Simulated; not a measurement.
# NaRh: one candidate structure, part 2 of 2

Where does NaRh go from the start given, GeS type (Pnma, No. 62)?

DFT PBE, scalar-relativistic, plane waves, PAW. The steps go on from the part before.

## 4. The relaxation

input.yaml

```yaml
crystal:
  lattice:
    - [10.9270693793, 0.0, 0.0]
    - [0.0, 2.749523736, 0.0]
    - [0.0, 0.0, 5.2710962372]
  atoms:
    - { symbol: Na, position: [0.1400770113, 0.25, 0.0715687163] }
    - { symbol: Na, position: [0.8599229887, 0.75, 0.9284312837] }
    - { symbol: Na, position: [0.3599229887, 0.75, 0.5715687163] }
    - { symbol: Na, position: [0.6400770113, 0.25, 0.4284312837] }
    - { symbol: Rh, position: [0.9104671641, 0.25, 0.434246734] }
    - { symbol: Rh, position: [0.0895328359, 0.75, 0.565753266] }
    - { symbol: Rh, position: [0.5895328359, 0.75, 0.934246734] }
    - { symbol: Rh, position: [0.4104671641, 0.25, 0.065753266] }
basis:
  ecutwfc: 420
kpoints:
  mp_grid: { grid: [4, 14, 8] }
hamiltonian:
  xc: pbe
scf:
  occupations: { method: gaussian, width: 0.1 }
output:
  forces: true
  stress: true
  eigenvalues: true
relax:
  adjacent_minimum: "off"
  f_tol: 0.01
  max_steps: 80
  cell: { stress_tol: 0.05 }
```

Launch:

```sh
> dft run input.yaml --threads 1 --pin off --max-ram 2560MiB --backend cpu --events-out ev --progress --plain --runs-dir out
```

Standard output:

```text
Warning: RAYON_NUM_THREADS=1 ignored (pool sized by the plan → 1); use --threads N
Engine: dft, x86_64-unknown-linux-gnu
Pseudopotentials: kind: paw
Pseudopotential: Na, paw, valence charge 9, recommended cutoff 420 eV (normal), Na.paw
Pseudopotential: Rh, paw, valence charge 17, recommended cutoff 420 eV (normal), Rh.paw
Functional definition: PBE
  parameter kappa = 0.804
  parameter beta = 0.06672455060314922
  exchange = pbe_x(kappa = kappa, mu = beta*pi^2/3)
  correlation = pbe_c(beta = beta)
Crystal: 8 atoms, lattice volume = 158.366 Å³
Basis set: ecut = 420 eV, 3105 PW (Γ), exchange–correlation on 150×40×72 points (8 copies of the dense FFT grid, shifted against one another)
Bands: 63, of which v1, the nominal top of the filled ones, is band 52 counted from 1 (51 counted from 0)
Symmetry: 8 space group operations
Space group: Pnma (ITA 62), of the structure as read, at distance tolerance 5.4e-5 Å
k-points: 120 of 448
Non-local potential: Na, projectors of the file, l = 0: 3, l = 1: 2, l = 2: 1
Non-local potential: Rh, projectors of the file, l = 0: 3, l = 1: 2, l = 2: 2, l = 3: 1
PAW form: soft (Blöchl's): semilocal exchange-correlation on the pseudo side does not see the compensation charge
PAW one-centre angular grid: Na, 110 points (default); XC on 64 Gauss nodes
PAW one-centre angular grid: Rh, 590 points (default); XC on 64 Gauss nodes
Initial density: superposition of atomic densities (neutral atoms: chi_scale 0, normalization atom), corrected by the library's trained network
Initial wavefunctions: pseudopotential atomic-orbital guess
Functional: x = pbe(κ = 0.804, μ = 0.2195149727645171), c = pbe(β = 0.06672455060314922)
SCF iter   1: F=—  HF=-31553.719641 eV  |F-HF|=—  |Δ(HF+E_count)|=         —  Δρ=9.68e-3  dr2=8.96e-2  ethr=1.77e-3  ⟨swp⟩=5.8  Hψ=25086  notcnv=0  defer=52
preconditioner: auto → Kerker (q_TF=auto, 2.544 Å⁻¹)  [metal: Δε(μ)=0.005 eV  Ē_g=5.120 eV  σ=0.100 eV  W_gap=0.03  n_scr=34 (ndim 8)  ℏωp=18.7 eV  f_vac=0.001  D(μ)=11.46/eV (n_scr^D=128)]
SCF iter   2: F=—  HF=-31553.715063 eV  |F-HF|=—  |Δ(HF+E_count)|=   4.58e-3  Δρ=4.89e-3  dr2=2.96e-2  ethr=8.61e-5  ⟨swp⟩=1.4  Hψ=8984  notcnv=0  defer=63
SCF iter   3: F=—  HF=-31553.712061 eV  |F-HF|=—  |Δ(HF+E_count)|=   3.00e-3  Δρ=7.79e-4  dr2=2.11e-3  ethr=2.85e-5  ⟨swp⟩=2.1  Hψ=8811  notcnv=0  defer=63
SCF iter   4: F=—  HF=-31553.711920 eV  |F-HF|=—  |Δ(HF+E_count)|=   1.41e-4  Δρ=2.91e-4  dr2=2.58e-4  ethr=2.03e-6  ⟨swp⟩=1.9  Hψ=8825  notcnv=0  defer=63
SCF iter   5: F=—  HF=-31553.711889 eV  |F-HF|=—  |Δ(HF+E_count)|=   3.15e-5  Δρ=1.12e-4  dr2=5.27e-5  ethr=2.48e-7  ⟨swp⟩=2.1  Hψ=9411  notcnv=0  defer=63
SCF iter   6: F=—  HF=-31553.711779 eV  |F-HF|=—  |Δ(HF+E_count)|=   1.09e-4  Δρ=5.35e-5  dr2=6.30e-6  ethr=5.06e-8  ⟨swp⟩=2.0  Hψ=10670  notcnv=0  defer=63
SCF iter   7: F=—  HF=-31553.711779 eV  |F-HF|=—  |Δ(HF+E_count)|=   3.45e-7  Δρ=2.62e-5  dr2=1.25e-6  ethr=6.05e-9  ⟨swp⟩=2.0  Hψ=12349  notcnv=0  defer=63
SCF iter   8: F=—  HF=-31553.711779 eV  |F-HF|=—  |Δ(HF+E_count)|=   1.14e-7  Δρ=9.58e-6  dr2=2.74e-7  ethr=1.20e-9  ⟨swp⟩=2.0  Hψ=11371  notcnv=0  defer=63
SCF iter   9: F=-31553.711779 eV  HF=-31553.711779 eV  |F-HF|=6.39e-9  |Δ(HF+E_count)|=   3.81e-9  Δρ=4.63e-6  dr2=2.84e-8  ethr=9.62e-11  ⟨swp⟩=8.8  Hψ=27138  notcnv=0
SCF 1 converged in 9 iterations: F = -31553.711779 eV  dr2 = 2.84e-8
relax step   1: F+E_penalty+E_count = -31553.71177866 eV  Δ(F+E_penalty+E_count) = +0.000e0 eV  max|allowed force component| = 6.208e-2 eV/Å  Δτ_max = 0.0000 Å  P = -0.127 GPa  Ω = 158.366 Å³  (9 SCF iters, dr2 threshold 1.00e-7 eV, accepted)
Crystal: 8 atoms, lattice volume = 157.281 Å³
Basis set: ecut = 420 eV, 3093 PW (Γ), exchange–correlation on 150×40×72 points (8 copies of the dense FFT grid, shifted against one another)
Initial density: handed on by an earlier stage of this run
Initial wavefunctions: those handed on with the density
iter 1 solved again at ethr=1.45e-5 eV; its pass at ethr=3.10e-3 eV (dr2=1.51e-2 eV) is discarded
SCF iter   1: F=—  HF=-31553.718928 eV  |F-HF|=—  |Δ(HF+E_count)|=         —  Δρ=2.57e-3  dr2=1.51e-2  ethr=1.45e-5  ⟨swp⟩=1.8  Hψ=30819  notcnv=0
preconditioner: auto → Kerker (q_TF=auto, 2.547 Å⁻¹)  [metal: Δε(μ)=0.006 eV  Ē_g=5.107 eV  σ=0.100 eV  W_gap=0.03  n_scr=34 (ndim 8)  ℏωp=18.7 eV  f_vac=0.000  D(μ)=11.43/eV (n_scr^D=132)]
SCF iter   2: F=—  HF=-31553.716220 eV  |F-HF|=—  |Δ(HF+E_count)|=   2.71e-3  Δρ=1.43e-3  dr2=6.12e-3  ethr=1.45e-5  ⟨swp⟩=1.0  Hψ=7560  notcnv=0
SCF iter   3: F=—  HF=-31553.714513 eV  |F-HF|=—  |Δ(HF+E_count)|=   1.71e-3  Δρ=2.91e-4  dr2=2.72e-4  ethr=5.88e-6  ⟨swp⟩=2.0  Hψ=9894  notcnv=0
SCF iter   4: F=—  HF=-31553.714441 eV  |F-HF|=—  |Δ(HF+E_count)|=   7.15e-5  Δρ=1.27e-4  dr2=7.26e-5  ethr=2.62e-7  ⟨swp⟩=2.3  Hψ=11895  notcnv=0
SCF iter   5: F=—  HF=-31553.714319 eV  |F-HF|=—  |Δ(HF+E_count)|=   1.22e-4  Δρ=7.01e-5  dr2=1.31e-5  ethr=6.98e-8  ⟨swp⟩=2.6  Hψ=13321  notcnv=0
SCF iter   6: F=—  HF=-31553.714318 eV  |F-HF|=—  |Δ(HF+E_count)|=   1.64e-6  Δρ=3.80e-5  dr2=1.40e-6  ethr=1.26e-8  ⟨swp⟩=2.0  Hψ=11276  notcnv=0
SCF iter   7: F=-31553.714318 eV  HF=-31553.714318 eV  |F-HF|=1.28e-7  |Δ(HF+E_count)|=   2.02e-7  Δρ=1.39e-5  dr2=2.17e-7  ethr=2.32e-10  ⟨swp⟩=5.6  Hψ=28807  notcnv=0
SCF 2 converged in 7 iterations: F = -31553.714318 eV  dr2 = 2.17e-7
relax step   2: F+E_penalty+E_count = -31553.71431763 eV  Δ(F+E_penalty+E_count) = -2.539e-3 eV  max|allowed force component| = 2.311e-2 eV/Å  Δτ_max = 0.0199 Å  P = -0.019 GPa  Ω = 157.281 Å³  energy of the carried Pulay correction = +2.675e-4 eV  (7 SCF iters, dr2 threshold 2.41e-7 eV, accepted)
Crystal: 8 atoms, lattice volume = 156.858 Å³
Basis set: ecut = 420 eV, 3081 PW (Γ), exchange–correlation on 150×40×72 points (8 copies of the dense FFT grid, shifted against one another)
iter 1 solved again at ethr=4.24e-6 eV; its pass at ethr=3.10e-3 eV (dr2=4.41e-3 eV) is discarded
SCF iter   1: F=—  HF=-31553.716267 eV  |F-HF|=—  |Δ(HF+E_count)|=         —  Δρ=1.45e-3  dr2=4.82e-3  ethr=4.24e-6  ⟨swp⟩=2.1  Hψ=24973  notcnv=0
preconditioner: auto → Kerker (q_TF=auto, 2.548 Å⁻¹)  [metal: Δε(μ)=0.002 eV  Ē_g=5.110 eV  σ=0.100 eV  W_gap=0.01  n_scr=34 (ndim 8)  ℏωp=18.8 eV  f_vac=0.000  D(μ)=11.42/eV (n_scr^D=132)]
SCF iter   2: F=—  HF=-31553.715426 eV  |F-HF|=—  |Δ(HF+E_count)|=   8.41e-4  Δρ=8.14e-4  dr2=2.10e-3  ethr=4.24e-6  ⟨swp⟩=1.0  Hψ=7560  notcnv=0
SCF iter   3: F=—  HF=-31553.714843 eV  |F-HF|=—  |Δ(HF+E_count)|=   5.83e-4  Δρ=2.12e-4  dr2=1.02e-4  ethr=2.02e-6  ⟨swp⟩=2.0  Hψ=9721  notcnv=0
SCF iter   4: F=—  HF=-31553.714822 eV  |F-HF|=—  |Δ(HF+E_count)|=   2.11e-5  Δρ=9.44e-5  dr2=2.39e-5  ethr=9.78e-8  ⟨swp⟩=2.5  Hψ=11298  notcnv=0
SCF iter   5: F=—  HF=-31553.714721 eV  |F-HF|=—  |Δ(HF+E_count)|=   1.01e-4  Δρ=4.67e-5  dr2=5.24e-6  ethr=2.30e-8  ⟨swp⟩=2.4  Hψ=11342  notcnv=0
SCF iter   6: F=—  HF=-31553.714721 eV  |F-HF|=—  |Δ(HF+E_count)|=   4.14e-7  Δρ=2.40e-5  dr2=6.17e-7  ethr=5.04e-9  ⟨swp⟩=2.1  Hψ=11407  notcnv=0
SCF iter   7: F=—  HF=-31553.714721 eV  |F-HF|=—  |Δ(HF+E_count)|=   5.38e-8  Δρ=8.34e-6  dr2=1.31e-7  ethr=5.94e-10  ⟨swp⟩=2.0  Hψ=10920  notcnv=0
SCF iter   8: F=-31553.714721 eV  HF=-31553.714721 eV  |F-HF|=9.87e-9  |Δ(HF+E_count)|=   3.86e-8  Δρ=4.39e-6  dr2=2.52e-8  ethr=3.21e-11  ⟨swp⟩=4.4  Hψ=23728  notcnv=0
SCF 3 converged in 8 iterations: F = -31553.714721 eV  dr2 = 2.52e-8
relax step   3: F+E_penalty+E_count = -31553.71472080 eV  Δ(F+E_penalty+E_count) = -4.032e-4 eV  max|allowed force component| = 2.369e-2 eV/Å  Δτ_max = 0.0119 Å  P = +0.011 GPa  Ω = 156.858 Å³  energy of the carried Pulay correction = +3.723e-4 eV  (8 SCF iters, dr2 threshold 3.34e-8 eV, accepted)
[... 12 lines left out ...]
relax step   4: F+E_penalty+E_count = -31553.71496468 eV  Δ(F+E_penalty+E_count) = -2.439e-4 eV  max|allowed force component| = 3.775e-3 eV/Å  Δτ_max = 0.0035 Å  P = +0.000 GPa  Ω = 157.064 Å³  energy of the carried Pulay correction = +3.214e-4 eV  (7 SCF iters, dr2 threshold 3.51e-8 eV, accepted)
[... 14 lines left out ...]
relax step   5: F+E_penalty+E_count = -31553.71502678 eV  Δ(F+E_penalty+E_count) = -6.210e-5 eV  max|allowed force component| = 1.209e-3 eV/Å  Δτ_max = 0.0033 Å  P = +0.002 GPa  Ω = 157.087 Å³  energy of the carried Pulay correction = +3.157e-4 eV  (10 SCF iters, accepted)
Initial wavefunctions: pseudopotential atomic-orbital guess (no wavefunctions were taken with the density)
iter 1 solved again at ethr=4.75e-7 eV; its pass at ethr=3.10e-3 eV (dr2=4.94e-4 eV) is discarded
SCF iter   1: F=—  HF=-31553.714750 eV  |F-HF|=—  |Δ(HF+E_count)|=         —  Δρ=2.19e-5  dr2=1.31e-7  ethr=4.75e-7  ⟨swp⟩=3.0  Hψ=41685  notcnv=0
eigensolver tolerance schedule: the retry pair's looser diagonalisation over-reported the residual by 3780.55 of it (diagonalisation noise at 1.38 of the residual, at the tolerance the schedule requests for it); recorded, not acted on — ethr = c·dr2/N_el stays at c = 1.0e-1
preconditioner: auto → Kerker (q_TF=auto, 2.547 Å⁻¹)  [metal: Δε(μ)=0.005 eV  Ē_g=5.112 eV  σ=0.100 eV  W_gap=0.03  n_scr=34 (ndim 8)  ℏωp=18.7 eV  f_vac=0.000  D(μ)=11.49/eV (n_scr^D=132)]
SCF iter   2: F=—  HF=-31553.714666 eV  |F-HF|=—  |Δ(HF+E_count)|=   8.39e-5  Δρ=1.04e-5  dr2=2.64e-8  ethr=1.26e-10  ⟨swp⟩=2.2  Hψ=13936  notcnv=0
SCF iter   3: F=—  HF=-31553.714666 eV  |F-HF|=—  |Δ(HF+E_count)|=   2.30e-8  Δρ=2.00e-6  dr2=1.95e-9  ethr=2.54e-11  ⟨swp⟩=2.0  Hψ=13813  notcnv=0
SCF iter   4: F=—  HF=-31553.714666 eV  |F-HF|=—  |Δ(HF+E_count)|=   1.34e-9  Δρ=3.69e-7  dr2=1.04e-10  ethr=1.88e-12  ⟨swp⟩=2.5  Hψ=12074  notcnv=0
iter 5 did not close the SCF: its close was put off for the readings that it lacked (scf_convergence_deferred on its scf_iter line)
SCF iter   5: F=-31553.714666 eV  HF=-31553.714666 eV  |F-HF|=2.18e-11  |Δ(HF+E_count)|=  5.09e-11  Δρ=1.00e-7  dr2=2.92e-11  ethr=1.00e-12  ⟨swp⟩=1.0  Hψ=7560  notcnv=0
iter 6 did not close the SCF: its close was put off for the readings that it lacked (scf_convergence_deferred on its scf_iter line)
SCF iter   6: F=-31553.714666 eV  HF=-31553.714666 eV  |F-HF|=1.82e-11  |Δ(HF+E_count)|=  7.28e-12  Δρ=4.97e-8  dr2=9.56e-12  ethr=1.00e-12  ⟨swp⟩=1.0  Hψ=7560  notcnv=0
iter 7 did not close the SCF: its close was put off for the readings that it lacked (scf_convergence_deferred on its scf_iter line)
SCF iter   7: F=-31553.714666 eV  HF=-31553.714666 eV  |F-HF|=1.09e-11  |Δ(HF+E_count)|=  1.46e-11  Δρ=2.48e-8  dr2=1.73e-12  ethr=1.00e-12  ⟨swp⟩=1.0  Hψ=7560  notcnv=0
iter 8 did not close the SCF: its close was put off for the readings that it lacked (scf_convergence_deferred on its scf_iter line)
SCF iter   8: F=-31553.714666 eV  HF=-31553.714666 eV  |F-HF|=1.82e-11  |Δ(HF+E_count)|=  1.09e-11  Δρ=9.51e-9  dr2=1.89e-13  ethr=1.00e-12  ⟨swp⟩=1.0  Hψ=7560  notcnv=0
SCF iter   9: F=-31553.714666 eV  HF=-31553.714666 eV  |F-HF|=0.00e0  |Δ(HF+E_count)|=  1.09e-11  Δρ=4.41e-9  dr2=2.29e-14  ethr=1.00e-12  ⟨swp⟩=1.0  Hψ=15613  notcnv=0
SCF 6 converged in 9 iterations: F = -31553.714666 eV  dr2 = 2.29e-14
relax step   6: F+E_penalty+E_count = -31553.71466629 eV  Δ(F+E_penalty+E_count) = +3.605e-4 eV  max|allowed force component| = 1.272e-3 eV/Å  Δτ_max = 0.0000 Å  P = +0.003 GPa  Ω = 157.087 Å³  stress off target by 1.16e-2 GPa  SCF on the basis re-selected at this cell (its energy is not comparable with the rows above)  (9 SCF iters)
basis re-selected at this cell: Δ(F+E_penalty+E_count) = +3.605e-4 eV, ΔP = +0.001 GPa vs the last step (what re-selecting the basis moved, of the pressure what is left beyond the Pulay correction that the steps carried, after the strain that the cell walked since its last selection, with what the two solves' SCF thresholds leave and, on support functions, any second-order correction that the steps lacked; it is no measure of the basis error at this ecutwfc). This SCF's stress stands 1.16e-2 GPa from its target on what of the cell is left free (relax.cell.stress_tol is 5.00e-2 GPa) and its largest allowed force component is 1.27e-3 eV/Å (relax.f_tol is 1.00e-2 eV/Å): within both
SCF converged after 9 iterations
Free energy (F): -31553.714666 eV
Harris-Foulkes:  -31553.714666 eV  (|F-HF|=0.00e0)
Internal energy: -31553.657206 eV  (E = F + TS)
E sigma→0 (E₀):  -31553.685936 eV
Entropy (-TS):   -0.057461 eV (-7.183 meV/atom)
Fermi energy:    9.022803 eV
--- Per-component energies (eV) ---
  E_band       = -1822.090116
  E_kinetic    = 2776.840670
  E_local      = -15061.554280  (includes V_loc(G=0)·N_el)
  E_nonlocal   = 1894.076887
  E_hartree    = 5564.096417
  E_xc         = -1038.467936
  E_vxc        = -1307.362015  (∫ρ·V_xc dr)
  E_paw        = -15405.723283  (= ΣΔE_a)
  E_vpaw       = -1252.287620  (= ΣTr[D̂ρ^β])
  E_aug_tail   = 0.003417  (compensation charges beyond the density's cutoff)
  E_ewald      = -10282.929098
  E_smearing   = -0.057461  (= −TS)
  E_closure    = -0.000000  (closes the sum)
  Σ components = -31553.714666   (vs F -31553.714666, Δ=0.00e0)
--- Forces (eV/Å), atoms counted from 1 ---
  atom   1  Na     0.00113575     0.00000000     0.00098538
  atom   2  Na    -0.00113575    -0.00000000    -0.00098538
  atom   3  Na    -0.00113575     0.00000000     0.00098538
  atom   4  Na     0.00113575    -0.00000000    -0.00098538
  atom   5  Rh    -0.00047240     0.00000000    -0.00127154
  atom   6  Rh     0.00047240    -0.00000000     0.00127154
  atom   7  Rh     0.00047240     0.00000000    -0.00127154
  atom   8  Rh    -0.00047240    -0.00000000     0.00127154
  max |Σ_I F_I| component: 1.83e-18 eV/Å
--- Stress (GPa, compression-positive) ---
        0.001581       0.000000      -0.000000
        0.000000      -0.003433      -0.000000
       -0.000000      -0.000000       0.011594
  P = ⅓ Tr σ = 0.0032 GPa (0.032 kbar)
--- Band table (eV; the first three rows and the last of 120) ---
  k-point 0: bands = ["-68.6360", "-68.6360", "-68.5418", "-68.5418", "-42.5663", "-42.5654", "-42.5640", "-42.5630", "-36.8847", "-36.8843", "-36.5859", "-36.5859", "-36.4075", "-36.4075", "-36.3560", "-36.3557", "-36.2639", "-36.2636", "-36.1781", "-36.1779", "-14.5195", "-14.5100", "-14.4791", "-14.4675", "-14.4520", "-14.4471", "-14.4384", "-14.4337", "-14.4006", "-14.3990", "-14.3967", "-14.3951", "4.2289", "4.8565", "4.8792", "4.9366", "6.2930", "6.2969", "6.3205", "6.3703", "6.7492", "7.2919", "7.3035", "7.4010", "7.5364", "8.0353", "8.1355", "8.4888", "8.6320", "8.7383", "8.7464", "9.3658", "9.3743", "10.0659", "10.1351", "10.1607", "10.3194", "10.9648", "11.7098", "12.3657", "12.9674", "13.1754", "14.4234"]
  k-point 1: bands = ["-68.6360", "-68.6360", "-68.5418", "-68.5418", "-42.5663", "-42.5654", "-42.5639", "-42.5630", "-36.8846", "-36.8843", "-36.5859", "-36.5859", "-36.4075", "-36.4075", "-36.3560", "-36.3557", "-36.2638", "-36.2636", "-36.1781", "-36.1779", "-14.5192", "-14.5105", "-14.4788", "-14.4683", "-14.4518", "-14.4464", "-14.4393", "-14.4343", "-14.4006", "-14.3990", "-14.3967", "-14.3952", "4.2933", "4.8601", "4.8756", "4.9614", "6.2780", "6.3036", "6.4033", "6.4099", "6.7898", "7.2924", "7.3031", "7.4198", "7.5358", "7.9520", "8.1785", "8.4165", "8.6922", "8.7384", "8.7459", "9.3670", "9.3749", "9.7074", "10.1361", "10.1597", "10.3250", "10.6529", "11.1427", "12.3082", "13.3979", "13.7466", "14.8371"]
  k-point 2: bands = ["-68.6360", "-68.6360", "-68.5418", "-68.5418", "-42.5663", "-42.5656", "-42.5639", "-42.5632", "-36.8846", "-36.8843", "-36.5859", "-36.5859", "-36.4075", "-36.4075", "-36.3559", "-36.3557", "-36.2637", "-36.2635", "-36.1780", "-36.1778", "-14.5185", "-14.5120", "-14.4779", "-14.4703", "-14.4512", "-14.4447", "-14.4418", "-14.4359", "-14.4004", "-14.3993", "-14.3965", "-14.3954", "4.4685", "4.8684", "4.8745", "4.9998", "6.2930", "6.3405", "6.4665", "6.6213", "6.9331", "7.2939", "7.3021", "7.4751", "7.5354", "7.7665", "8.2077", "8.2977", "8.7388", "8.7446", "8.7949", "9.0185", "9.3702", "9.3763", "9.7579", "10.0975", "10.1389", "10.1570", "11.0105", "12.1822", "13.8432", "14.0229", "15.2585"]
  k-point 119: bands = ["-68.5591", "-68.5591", "-68.5591", "-68.5591", "-42.5331", "-42.5331", "-42.5331", "-42.5331", "-36.9321", "-36.9321", "-36.9321", "-36.9321", "-36.4719", "-36.4719", "-36.4719", "-36.4719", "-36.1890", "-36.1890", "-36.1890", "-36.1890", "-14.7087", "-14.7087", "-14.7087", "-14.7087", "-14.4520", "-14.4520", "-14.4520", "-14.4520", "-14.4011", "-14.4011", "-14.4011", "-14.4011", "5.5053", "5.5053", "5.5053", "5.5053", "6.2207", "6.2207", "6.2207", "6.2207", "8.3792", "8.3792", "8.3792", "8.3792", "8.5145", "8.5145", "8.5145", "8.5145", "8.9006", "8.9006", "8.9006", "8.9006", "11.9885", "11.9885", "11.9885", "11.9885", "13.6101", "13.6101", "13.6101", "13.6101", "14.3424", "14.3424", "14.3424"]
--- Relaxed structure (5 steps of the walk, 5 accepted, 1 SCFs on fresh bases) ---
  F+E_penalty+E_count = -31553.71466629 eV   max|allowed force component| = 1.272e-3 eV/Å   (the final SCF, on the basis selected at the relaxed cell)
  cell:  # Å, volume = 157.0868 Å³
    - [10.847963051402461, 1.118307735064828e-33, 4.862207543760122e-33]
    - [2.8139417395280783e-34, 2.742960814804599, 2.2511533916224627e-33]
    - [1.9232891875199053e-33, 4.3156732988251536e-33, 5.279247181849949]
  atoms:
    - { symbol: Na, position: [0.1389462195222394, 0.25000000000000006, 0.07361607057558411] }
    - { symbol: Na, position: [0.8610537804777608, 0.7500000000000001, 0.926383929424416] }
    - { symbol: Na, position: [0.36105378047776066, 0.7500000000000001, 0.5736160705755842] }
    - { symbol: Na, position: [0.6389462195222396, 0.25000000000000006, 0.42638392942441594] }
    - { symbol: Rh, position: [0.9096414777555731, 0.25000000000000006, 0.43239207083797654] }
    - { symbol: Rh, position: [0.09035852224442702, 0.7500000000000001, 0.5676079291620235] }
    - { symbol: Rh, position: [0.5903585222444271, 0.7500000000000001, 0.9323920708379764] }
    - { symbol: Rh, position: [0.4096414777555731, 0.25000000000000006, 0.0676079291620235] }
```

Wall time 6 min (1 thread of Intel Xeon Platinum 8488C (Sapphire Rapids), shared host); peak memory 1 GiB.

Step by step:

| step | E - E(step 1) (eV/cell) | largest force component (eV/Å) | pressure (GPa) | volume (Å³) |
| --- | --- | --- | --- | --- |
| 1 | 0.0000 | 0.0621 | -0.13 | 158.37 |
| 2 | -0.0025 | 0.0231 | -0.02 | 157.28 |
| 3 | -0.0029 | 0.0237 | 0.01 | 156.86 |
| 4 | -0.0032 | 0.0038 | 0.00 | 157.06 |
| 5 | -0.0032 | 0.0012 | 0.00 | 157.09 |
| 6 | -0.0029 | 0.0013 | 0.00 | 157.09 |

Step 1 is the start. Step 6 repeats the geometry before it on a plane-wave basis chosen anew for that cell, so its energy need not be comparable with the rows above.

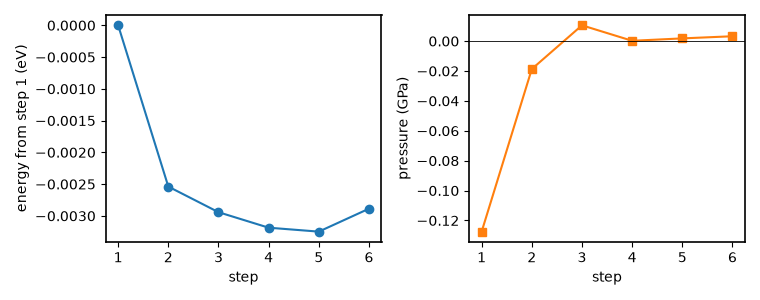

Energy and pressure along the relaxation.

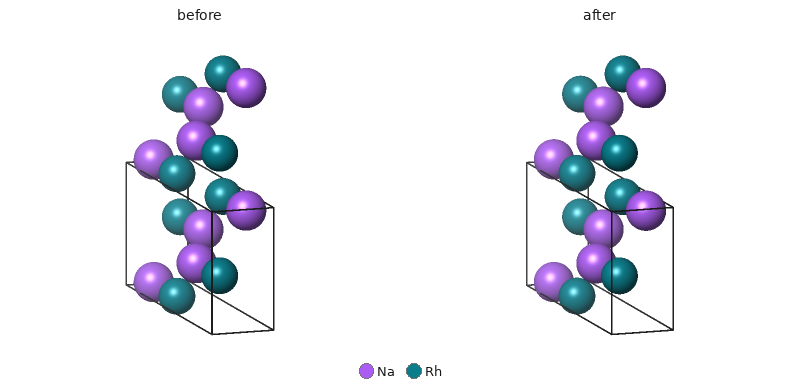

Before and after, at one scale.

|  | before | after | change |
| --- | --- | --- | --- |
| a (Å) | 10.927 | 10.848 | -0.7 % |
| b (Å) | 2.750 | 2.743 | -0.2 % |
| c (Å) | 5.271 | 5.279 | +0.2 % |
| volume (Å³/atom) | 19.80 | 19.64 | -0.8 % |
| shortest distance (Å) | 2.490 | 2.497 | +0.3 % |
| space group (0.01 Å) | Pnma | Pnma | same |

Forces and stress were held to the start's 8 operations: a distortion of lower symmetry was not tested.

## 5. Results

The summary covers parts 1 to 2. Changes of volume or cell count from the first structure of part 1.

Formation energies count from the elements, computed with the same settings in runs not shown here.

```
                          quantity                                                                       value
                              cell  a = 10.848 Å, b = 2.743 Å, c = 5.279 Å, α = 90.00°, β = 90.00°, γ = 90.00°
                       space group                                                               Pnma (No. 62)
                            volume                                                               19.64 Å³/atom
                   gap on the mesh                                                                none (metal)
formation energy from the elements                                                              +0.442 eV/atom
```

**Reading.** The space group stayed Pnma, and from the first guess the volume went from 17.45 to 19.64 Å³/atom. The formation energy of +0.44 eV/atom is positive, so the elements lie lower than this structure; another structure of the compound can lie lower.
